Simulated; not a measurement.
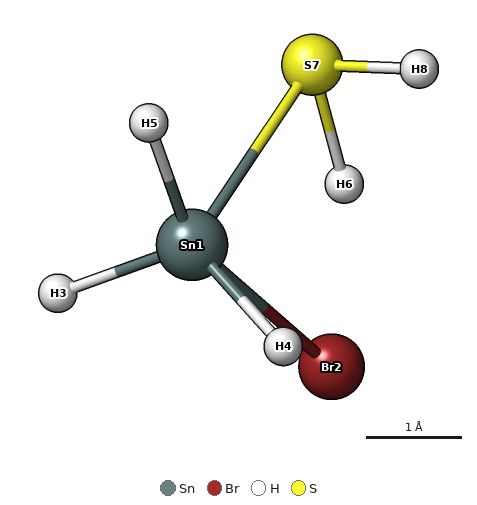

Figure 1. The starting structure (ball-and-stick view, seen at a tilt; atoms are numbered from 1 in the order of the input). Sticks mark near contacts. Bond lengths as drawn: Br–Sn 3.00 Å, H–S 1.35 to 1.49 Å, H–Sn 1.71 to 1.74 Å and S–Sn 2.72 Å.

# SnH$_{5}$SBr: molecular dynamics (part 1 of 3)

- system: SnH$_{5}$SBr
- method: RKS B3LYP-D4/def2-SVP

It belongs to a series of runs on one base structure; here: dynamics from the highest image of the converged band. Figures and captions count atoms from 1; the log counts them from 0 in places.

**The input**
```yaml
crystal:
  periodic: [false, false, false]
  atoms:
    - { symbol: Sn, position_ang: [-0.891171, -0.511432, -0.259486] }
    - { symbol: Br, position_ang: [1.859112, -1.42874, 0.529616] }
    - { symbol: H, position_ang: [-0.663402, -1.481314, -1.644129] }
    - { symbol: H, position_ang: [-1.303217, -1.172932, 1.261521] }
    - { symbol: H, position_ang: [-2.142824, 0.637889, -0.631671] }
    - { symbol: H, position_ang: [1.712549, 0.443838, 0.086892] }
    - { symbol: S, position_ang: [0.840922, 1.58073, -0.313192] }
    - { symbol: H, position_ang: [0.588031, 1.931961, 0.970348] }
basis:
  gaussian: { orbitals: def2-SVP }
hamiltonian:
  xc: b3lyp
  dispersion: d4
md:
  timestep: 0.5
  n_steps: 187
  ensemble: nve
  temperature: 300.0
  initial_velocities: maxwell_boltzmann
  seed: 10553
```

Launch command:
```bash
dft run input.yaml --threads 2 --pin off --max-ram 3072MiB --backend cpu --events-out ev --progress --plain --runs-dir out
```

**Output**
```
Engine: dft, x86_64-unknown-linux-gnu
Functional definition: B3LYP
  parameter a0 = 0.2
  parameter ax = 0.72
  parameter ac = 0.81
  exchange = (1 - a0 - ax)*slater_x + ax*b88_x + a0*exact_x
  correlation = (1 - ac)*vwn_rpa_c + ac*lyp_c
1145 factors; integrals over basis functions are off by at most 3.5e-4 eV
mean field evaluation 1: about -86784.5212 eV, gradient 1.6e1 eV
mean field evaluation 2: about -86784.2315 eV, gradient 2.0e1 eV
mean field evaluation 4: about -86785.4143 eV, gradient 1.1e0 eV
mean field evaluation 8: about -86785.4317 eV, gradient 1.1e-2 eV
mean field -86785.43174057 eV, -3189.3057911874 hartree, gradient 4.0e-5 eV, S^2 0.000000; 0 other end points of the search recorded, 0 dependent functions left out
the calculation of the forces begins
reference -86785.43201351 eV, -3189.3058012179 hartree; 39, 39 occupied and 62, 62 virtual orbitals, 1145 factors
md step     0: t =     0.00 fs  T =   300.0 K  F+E_penalty+E_count = -86785.77830799 eV  E_kin = 0.232668 eV  conserved = -86785.54563999 eV  (24 SCF iters)
these checks for a lower state are left out or cut short: starts, cluster_reference, orbital_swaps, neighbouring_geometries, increment
1145 factors; integrals over basis functions are off by at most 3.6e-4 eV
mean field evaluation 16: about -86785.4144 eV, gradient 8.1e-1 eV
mean field -86785.42991538 eV, -3189.3057241131 hartree, gradient 1.0e-5 eV, S^2 0.000000; 0 other end points of the search recorded, 0 dependent functions left out
the calculation of the forces begins
reference -86785.43018812 eV, -3189.3057341359 hartree; 39, 39 occupied and 62, 62 virtual orbitals, 1145 factors
md step     1: t =     0.50 fs  T =   297.8 K  F+E_penalty+E_count = -86785.77661640 eV  E_kin = 0.230989 eV  conserved = -86785.54562698 eV  (28 SCF iters)
[... from here on the SCF iterations and repeated set-up lines of each step are left out, up to the last step ...]
md step     2: t =     1.00 fs  T =   291.6 K  F+E_penalty+E_count = -86785.77177240 eV  E_kin = 0.226170 eV  conserved = -86785.54560239 eV  (28 SCF iters)
md step     3: t =     1.50 fs  T =   281.8 K  F+E_penalty+E_count = -86785.76414302 eV  E_kin = 0.218574 eV  conserved = -86785.54556868 eV  (28 SCF iters)
md step     4: t =     2.00 fs  T =   269.1 K  F+E_penalty+E_count = -86785.75423964 eV  E_kin = 0.208710 eV  conserved = -86785.54552965 eV  (29 SCF iters)
md step     5: t =     2.50 fs  T =   254.2 K  F+E_penalty+E_count = -86785.74266493 eV  E_kin = 0.197176 eV  conserved = -86785.54548872 eV  (29 SCF iters)
md step     6: t =     3.00 fs  T =   238.0 K  F+E_penalty+E_count = -86785.73005499 eV  E_kin = 0.184605 eV  conserved = -86785.54544952 eV  (29 SCF iters)
md step     7: t =     3.50 fs  T =   221.3 K  F+E_penalty+E_count = -86785.71702030 eV  E_kin = 0.171605 eV  conserved = -86785.54541519 eV  (29 SCF iters)
md step     8: t =     4.00 fs  T =   204.6 K  F+E_penalty+E_count = -86785.70409509 eV  E_kin = 0.158707 eV  conserved = -86785.54538857 eV  (29 SCF iters)
md step     9: t =     4.50 fs  T =   188.7 K  F+E_penalty+E_count = -86785.69169876 eV  E_kin = 0.146328 eV  conserved = -86785.54537032 eV  (24 SCF iters)
md step    10: t =     5.00 fs  T =   173.8 K  F+E_penalty+E_count = -86785.68011876 eV  E_kin = 0.134758 eV  conserved = -86785.54536043 eV  (24 SCF iters)
md step    11: t =     5.50 fs  T =   160.1 K  F+E_penalty+E_count = -86785.66951032 eV  E_kin = 0.124153 eV  conserved = -86785.54535782 eV  (24 SCF iters)
md step    12: t =     6.00 fs  T =   147.7 K  F+E_penalty+E_count = -86785.65991318 eV  E_kin = 0.114553 eV  conserved = -86785.54536066 eV  (25 SCF iters)
md step    13: t =     6.50 fs  T =   136.6 K  F+E_penalty+E_count = -86785.65127956 eV  E_kin = 0.105913 eV  conserved = -86785.54536671 eV  (29 SCF iters)
md step    14: t =     7.00 fs  T =   126.5 K  F+E_penalty+E_count = -86785.64350870 eV  E_kin = 0.098134 eV  conserved = -86785.54537472 eV  (29 SCF iters)
md step    15: t =     7.50 fs  T =   117.5 K  F+E_penalty+E_count = -86785.63647676 eV  E_kin = 0.091095 eV  conserved = -86785.54538163 eV  (29 SCF iters)
md step    16: t =     8.00 fs  T =   109.2 K  F+E_penalty+E_count = -86785.63006921 eV  E_kin = 0.084682 eV  conserved = -86785.54538677 eV  (29 SCF iters)
md step    17: t =     8.50 fs  T =   101.6 K  F+E_penalty+E_count = -86785.62419975 eV  E_kin = 0.078810 eV  conserved = -86785.54538926 eV  (25 SCF iters)
md step    18: t =     9.00 fs  T =    94.7 K  F+E_penalty+E_count = -86785.61882462 eV  E_kin = 0.073436 eV  conserved = -86785.54538869 eV  (29 SCF iters)
md step    19: t =     9.50 fs  T =    88.4 K  F+E_penalty+E_count = -86785.61394953 eV  E_kin = 0.068564 eV  conserved = -86785.54538510 eV  (29 SCF iters)
md step    20: t =    10.00 fs  T =    82.8 K  F+E_penalty+E_count = -86785.60963045 eV  E_kin = 0.064252 eV  conserved = -86785.54537866 eV  (29 SCF iters)
md step    21: t =    10.50 fs  T =    78.1 K  F+E_penalty+E_count = -86785.60597047 eV  E_kin = 0.060601 eV  conserved = -86785.54536980 eV  (29 SCF iters)
md step    22: t =    11.00 fs  T =    74.5 K  F+E_penalty+E_count = -86785.60311289 eV  E_kin = 0.057754 eV  conserved = -86785.54535911 eV  (29 SCF iters)
md step    23: t =    11.50 fs  T =    72.1 K  F+E_penalty+E_count = -86785.60123083 eV  E_kin = 0.055883 eV  conserved = -86785.54534754 eV  (29 SCF iters)
md step    24: t =    12.00 fs  T =    71.1 K  F+E_penalty+E_count = -86785.60051309 eV  E_kin = 0.055177 eV  conserved = -86785.54533603 eV  (29 SCF iters)
md step    25: t =    12.50 fs  T =    72.0 K  F+E_penalty+E_count = -86785.60114662 eV  E_kin = 0.055821 eV  conserved = -86785.54532585 eV  (24 SCF iters)
md step    26: t =    13.00 fs  T =    74.8 K  F+E_penalty+E_count = -86785.60329510 eV  E_kin = 0.057977 eV  conserved = -86785.54531834 eV  (24 SCF iters)
md step    27: t =    13.50 fs  T =    79.6 K  F+E_penalty+E_count = -86785.60707577 eV  E_kin = 0.061760 eV  conserved = -86785.54531540 eV  (24 SCF iters)
md step    28: t =    14.00 fs  T =    86.7 K  F+E_penalty+E_count = -86785.61253463 eV  E_kin = 0.067216 eV  conserved = -86785.54531820 eV  (24 SCF iters)
md step    29: t =    14.50 fs  T =    95.8 K  F+E_penalty+E_count = -86785.61962632 eV  E_kin = 0.074299 eV  conserved = -86785.54532747 eV  (24 SCF iters)
md step    30: t =    15.00 fs  T =   106.8 K  F+E_penalty+E_count = -86785.62820100 eV  E_kin = 0.082858 eV  conserved = -86785.54534345 eV  (24 SCF iters)
md step    31: t =    15.50 fs  T =   119.4 K  F+E_penalty+E_count = -86785.63800203 eV  E_kin = 0.092636 eV  conserved = -86785.54536557 eV  (24 SCF iters)
md step    32: t =    16.00 fs  T =   133.2 K  F+E_penalty+E_count = -86785.64867723 eV  E_kin = 0.103285 eV  conserved = -86785.54539216 eV  (29 SCF iters)
md step    33: t =    16.50 fs  T =   147.5 K  F+E_penalty+E_count = -86785.65980498 eV  E_kin = 0.114384 eV  conserved = -86785.54542082 eV  (29 SCF iters, 3 dispersion substeps)
md step    34: t =    17.00 fs  T =   161.8 K  F+E_penalty+E_count = -86785.67093206 eV  E_kin = 0.125483 eV  conserved = -86785.54544870 eV  (29 SCF iters, 3 dispersion substeps)
md step    35: t =    17.50 fs  T =   175.5 K  F+E_penalty+E_count = -86785.68161903 eV  E_kin = 0.136146 eV  conserved = -86785.54547288 eV  (29 SCF iters, 3 dispersion substeps)
md step    36: t =    18.00 fs  T =   188.2 K  F+E_penalty+E_count = -86785.69148623 eV  E_kin = 0.145995 eV  conserved = -86785.54549086 eV  (26 SCF iters, 3 dispersion substeps)
md step    37: t =    18.50 fs  T =   199.5 K  F+E_penalty+E_count = -86785.70025328 eV  E_kin = 0.154752 eV  conserved = -86785.54550092 eV  (29 SCF iters, 3 dispersion substeps)
md step    38: t =    19.00 fs  T =   209.2 K  F+E_penalty+E_count = -86785.70776548 eV  E_kin = 0.162263 eV  conserved = -86785.54550253 eV  (29 SCF iters, 3 dispersion substeps)
md step    39: t =    19.50 fs  T =   217.3 K  F+E_penalty+E_count = -86785.71400198 eV  E_kin = 0.168506 eV  conserved = -86785.54549593 eV  (28 SCF iters, 3 dispersion substeps)
md step    40: t =    20.00 fs  T =   223.8 K  F+E_penalty+E_count = -86785.71906677 eV  E_kin = 0.173583 eV  conserved = -86785.54548366 eV  (29 SCF iters, 3 dispersion substeps)
md step    41: t =    20.50 fs  T =   229.1 K  F+E_penalty+E_count = -86785.72315818 eV  E_kin = 0.177690 eV  conserved = -86785.54546797 eV  (29 SCF iters, 3 dispersion substeps)
md step    42: t =    21.00 fs  T =   233.5 K  F+E_penalty+E_count = -86785.72652936 eV  E_kin = 0.181077 eV  conserved = -86785.54545189 eV  (29 SCF iters, 3 dispersion substeps)
md step    43: t =    21.50 fs  T =   237.3 K  F+E_penalty+E_count = -86785.72944073 eV  E_kin = 0.184003 eV  conserved = -86785.54543815 eV  (24 SCF iters, 3 dispersion substeps)
md step    44: t =    22.00 fs  T =   240.7 K  F+E_penalty+E_count = -86785.73211543 eV  E_kin = 0.186686 eV  conserved = -86785.54542900 eV  (24 SCF iters, 3 dispersion substeps)
md step    45: t =    22.50 fs  T =   244.1 K  F+E_penalty+E_count = -86785.73470384 eV  E_kin = 0.189278 eV  conserved = -86785.54542587 eV  (24 SCF iters, 3 dispersion substeps)
md step    46: t =    23.00 fs  T =   247.3 K  F+E_penalty+E_count = -86785.73726245 eV  E_kin = 0.191834 eV  conserved = -86785.54542868 eV  (24 SCF iters, 3 dispersion substeps)
md step    47: t =    23.50 fs  T =   250.5 K  F+E_penalty+E_count = -86785.73975147 eV  E_kin = 0.194315 eV  conserved = -86785.54543694 eV  (24 SCF iters, 3 dispersion substeps)
md step    48: t =    24.00 fs  T =   253.5 K  F+E_penalty+E_count = -86785.74204675 eV  E_kin = 0.196598 eV  conserved = -86785.54544882 eV  (23 SCF iters, 3 dispersion substeps)
md step    49: t =    24.50 fs  T =   255.9 K  F+E_penalty+E_count = -86785.74396599 eV  E_kin = 0.198504 eV  conserved = -86785.54546223 eV  (23 SCF iters, 3 dispersion substeps)
md step    50: t =    25.00 fs  T =   257.7 K  F+E_penalty+E_count = -86785.74530140 eV  E_kin = 0.199826 eV  conserved = -86785.54547511 eV  (23 SCF iters, 3 dispersion substeps)
md step    51: t =    25.50 fs  T =   258.4 K  F+E_penalty+E_count = -86785.74585286 eV  E_kin = 0.200367 eV  conserved = -86785.54548543 eV  (24 SCF iters, 3 dispersion substeps)
md step    52: t =    26.00 fs  T =   257.8 K  F+E_penalty+E_count = -86785.74545723 eV  E_kin = 0.199966 eV  conserved = -86785.54549151 eV  (29 SCF iters, 3 dispersion substeps)
md step    53: t =    26.50 fs  T =   256.0 K  F+E_penalty+E_count = -86785.74401121 eV  E_kin = 0.198518 eV  conserved = -86785.54549353 eV  (29 SCF iters, 3 dispersion substeps)
md step    54: t =    27.00 fs  T =   252.7 K  F+E_penalty+E_count = -86785.74148081 eV  E_kin = 0.195990 eV  conserved = -86785.54549078 eV  (28 SCF iters, 3 dispersion substeps)
md step    55: t =    27.50 fs  T =   248.1 K  F+E_penalty+E_count = -86785.73790663 eV  E_kin = 0.192423 eV  conserved = -86785.54548353 eV  (29 SCF iters, 3 dispersion substeps)
md step    56: t =    28.00 fs  T =   242.3 K  F+E_penalty+E_count = -86785.73339995 eV  E_kin = 0.187928 eV  conserved = -86785.54547239 eV  (24 SCF iters, 3 dispersion substeps)
md step    57: t =    28.50 fs  T =   235.5 K  F+E_penalty+E_count = -86785.72813414 eV  E_kin = 0.182676 eV  conserved = -86785.54545795 eV  (29 SCF iters, 3 dispersion substeps)
md step    58: t =    29.00 fs  T =   228.1 K  F+E_penalty+E_count = -86785.72233417 eV  E_kin = 0.176893 eV  conserved = -86785.54544108 eV  (29 SCF iters, 3 dispersion substeps)
md step    59: t =    29.50 fs  T =   220.3 K  F+E_penalty+E_count = -86785.71626371 eV  E_kin = 0.170841 eV  conserved = -86785.54542265 eV  (29 SCF iters, 3 dispersion substeps)
md step    60: t =    30.00 fs  T =   212.5 K  F+E_penalty+E_count = -86785.71021102 eV  E_kin = 0.164808 eV  conserved = -86785.54540327 eV  (28 SCF iters, 3 dispersion substeps)
md step    61: t =    30.50 fs  T =   205.1 K  F+E_penalty+E_count = -86785.70447477 eV  E_kin = 0.159090 eV  conserved = -86785.54538470 eV  (24 SCF iters, 3 dispersion substeps)
md step    62: t =    31.00 fs  T =   198.5 K  F+E_penalty+E_count = -86785.69934445 eV  E_kin = 0.153977 eV  conserved = -86785.54536778 eV  (23 SCF iters, 3 dispersion substeps)
md step    63: t =    31.50 fs  T =   193.1 K  F+E_penalty+E_count = -86785.69508256 eV  E_kin = 0.149729 eV  conserved = -86785.54535388 eV  (23 SCF iters, 3 dispersion substeps)
md step    64: t =    32.00 fs  T =   189.0 K  F+E_penalty+E_count = -86785.69190435 eV  E_kin = 0.146560 eV  conserved = -86785.54534410 eV  (24 SCF iters, 3 dispersion substeps)
md step    65: t =    32.50 fs  T =   186.5 K  F+E_penalty+E_count = -86785.68996059 eV  E_kin = 0.144621 eV  conserved = -86785.54533919 eV  (24 SCF iters, 3 dispersion substeps)
md step    66: t =    33.00 fs  T =   185.7 K  F+E_penalty+E_count = -86785.68932571 eV  E_kin = 0.143986 eV  conserved = -86785.54533939 eV  (24 SCF iters, 3 dispersion substeps)
md step    67: t =    33.50 fs  T =   186.5 K  F+E_penalty+E_count = -86785.68999470 eV  E_kin = 0.144650 eV  conserved = -86785.54534432 eV  (29 SCF iters, 3 dispersion substeps)
md step    68: t =    34.00 fs  T =   188.9 K  F+E_penalty+E_count = -86785.69189068 eV  E_kin = 0.146538 eV  conserved = -86785.54535287 eV  (27 SCF iters, 3 dispersion substeps)
md step    69: t =    34.50 fs  T =   192.8 K  F+E_penalty+E_count = -86785.69488301 eV  E_kin = 0.149520 eV  conserved = -86785.54536308 eV  (27 SCF iters, 3 dispersion substeps)
md step    70: t =    35.00 fs  T =   197.8 K  F+E_penalty+E_count = -86785.69881428 eV  E_kin = 0.153441 eV  conserved = -86785.54537290 eV  (27 SCF iters, 3 dispersion substeps)
md step    71: t =    35.50 fs  T =   203.9 K  F+E_penalty+E_count = -86785.70353087 eV  E_kin = 0.158150 eV  conserved = -86785.54538106 eV  (27 SCF iters, 3 dispersion substeps)
md step    72: t =    36.00 fs  T =   210.8 K  F+E_penalty+E_count = -86785.70890867 eV  E_kin = 0.163522 eV  conserved = -86785.54538624 eV  (27 SCF iters, 3 dispersion substeps)
md step    73: t =    36.50 fs  T =   218.5 K  F+E_penalty+E_count = -86785.71487172 eV  E_kin = 0.169484 eV  conserved = -86785.54538786 eV  (27 SCF iters, 3 dispersion substeps)
md step    74: t =    37.00 fs  T =   226.9 K  F+E_penalty+E_count = -86785.72139735 eV  E_kin = 0.176011 eV  conserved = -86785.54538675 eV  (27 SCF iters, 3 dispersion substeps)
md step    75: t =    37.50 fs  T =   236.1 K  F+E_penalty+E_count = -86785.72850534 eV  E_kin = 0.183121 eV  conserved = -86785.54538435 eV  (24 SCF iters, 3 dispersion substeps)
md step    76: t =    38.00 fs  T =   246.1 K  F+E_penalty+E_count = -86785.73623535 eV  E_kin = 0.190853 eV  conserved = -86785.54538261 eV  (27 SCF iters, 3 dispersion substeps)
md step    77: t =    38.50 fs  T =   256.9 K  F+E_penalty+E_count = -86785.74461702 eV  E_kin = 0.199234 eV  conserved = -86785.54538339 eV  (27 SCF iters, 3 dispersion substeps)
md step    78: t =    39.00 fs  T =   268.5 K  F+E_penalty+E_count = -86785.75364064 eV  E_kin = 0.208253 eV  conserved = -86785.54538811 eV  (28 SCF iters, 3 dispersion substeps)
md step    79: t =    39.50 fs  T =   280.9 K  F+E_penalty+E_count = -86785.76323514 eV  E_kin = 0.217838 eV  conserved = -86785.54539710 eV  (28 SCF iters, 3 dispersion substeps)
md step    80: t =    40.00 fs  T =   293.8 K  F+E_penalty+E_count = -86785.77326001 eV  E_kin = 0.227850 eV  conserved = -86785.54541011 eV  (28 SCF iters, 3 dispersion substeps)
md step    81: t =    40.50 fs  T =   307.0 K  F+E_penalty+E_count = -86785.78351116 eV  E_kin = 0.238085 eV  conserved = -86785.54542599 eV  (28 SCF iters, 3 dispersion substeps)
md step    82: t =    41.00 fs  T =   320.2 K  F+E_penalty+E_count = -86785.79374057 eV  E_kin = 0.248298 eV  conserved = -86785.54544269 eV  (28 SCF iters, 3 dispersion substeps)
md step    83: t =    41.50 fs  T =   333.0 K  F+E_penalty+E_count = -86785.80368539 eV  E_kin = 0.258227 eV  conserved = -86785.54545824 eV  (28 SCF iters, 3 dispersion substeps)
md step    84: t =    42.00 fs  T =   345.1 K  F+E_penalty+E_count = -86785.81309890 eV  E_kin = 0.267628 eV  conserved = -86785.54547079 eV  (28 SCF iters, 3 dispersion substeps)
```

The B3LYP-D4/def2-SVP dynamics run behind this (8 atoms in its input) took 11 min on 2 threads of Intel Xeon Platinum 8259CL (Skylake/Cascade Lake), with a peak memory of 0.27 GiB. The host was shared, so the time is rough. The program was a development build.
